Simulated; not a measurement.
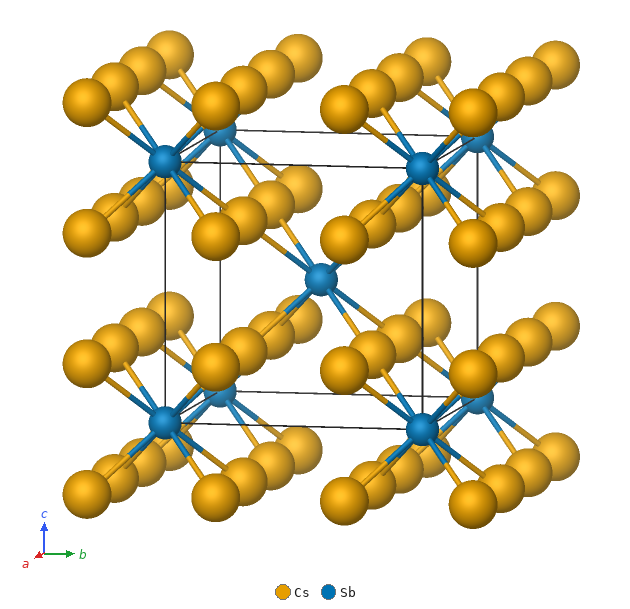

We look at a ball-and-stick model of the crystal slightly off an axis. The frame is the conventional unit cell; atoms at its boundary are shown with their periodic copies. Periodic images bonded to atoms of the box are shown as well.

Cs4Sb, space group Im-3m (No. 229), a = 9.211 Å, b = 9.211 Å, c = 9.211 Å, α = 90.00°, β = 90.00°, γ = 90.00°. The model was built from a structure type filled with these elements by a generator (whether the compound takes this form wasn't checked). Earlier steps of the study may have refined or changed the cell and positions. The program was used for an electronic-structure calculation on it.

This one geometry was computed with an electronic-structure code (DFT, plane waves, PAW) at four levels of theory: PBE, PBEsol, r2SCAN and PBE with spin-orbit coupling.

Q: How does the band gap change with the level of theory?

A: All levels give a metal.

Q: Collect the results in a table.

A:
| level | cutoff (eV) | k-mesh of the run's cell | gap (eV) | pressure (GPa) |
| --- | --- | --- | --- | --- |
| PBE | 420 | 6×6×6 | metal | 0.0 |
| PBEsol | 420 | 6×6×6 | metal | -0.4 |
| r2SCAN | 500 | 6×6×6 | metal | -0.1 |
| PBE with spin-orbit coupling | 420 | 6×6×6 | metal | 0.0 |

Gaps are taken on the k-mesh, the band path or extra points of each run.

Wall times with 5 atoms in the input: PBEsol single point, 74 s; PBE single point, 76 s; r2SCAN single point, 2 min; PBE single point with spin-orbit coupling, 5.9 min. They ran on one thread of Arm Neoverse V2. Each time covers all that its run computed. The hosts were shared with other jobs. The program was a development build.
